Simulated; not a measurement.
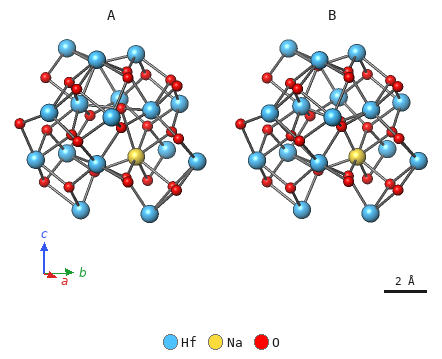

Two geometries of a defect cell of composition Hf31NaO64 (cell charge −1), drawn at one scale. One is the start of a relaxation, the other its converged end. Style: ball-and-stick. Shown: the atoms within 5.0 Å of the atom that moves most (axes of the cell of the calculation (origin shifted)), slightly off an axis.

Method: DFT, PBEsol, PAW, plane waves. (plane-wave cutoff 420 eV; k-point mesh 1 × 1 × 1; mesh shifted by (0.25, 0.25, 0.25); collinear spin; atoms relaxed in a fixed cell; force threshold 0.03 eV/Å; at most 80 steps)

Q: Which geometry has the lower energy?

A: Structure A is the relaxed one. Over 12 geometry steps the energy falls by 2.139 eV per cell of the calculation. Largest force component: 1.9 eV/Å at the start, 0.017 eV/Å at the end. The atom that moves furthest is an O atom (0.63 Å roughly along +c). By element the largest moves are O 0.63 Å, Hf 0.13 Å, Na 0.01 Å. The cell stays as it was. Near-neighbour distances that change, for instance: Na–O 2.140 → 2.633 Å, Na–O 2.109 → 2.362 Å, Na–O 2.199 → 2.376 Å, Na–O 2.152 → 2.323 Å. Among the angles between lasting bonds that change: Hf–O–Na 125.1° → 107.8°, Hf–O–Hf 129.7° → 142.7°, Hf–O–Na 104.9° → 92.3°. Cost: 22 s on 1 × NVIDIA GB200 with 8 threads of Arm Neoverse-V2, peak memory 2.2 GiB.

Limits of the set-up: the cell is charged, on a uniform background, and energies carry no finite-size correction.
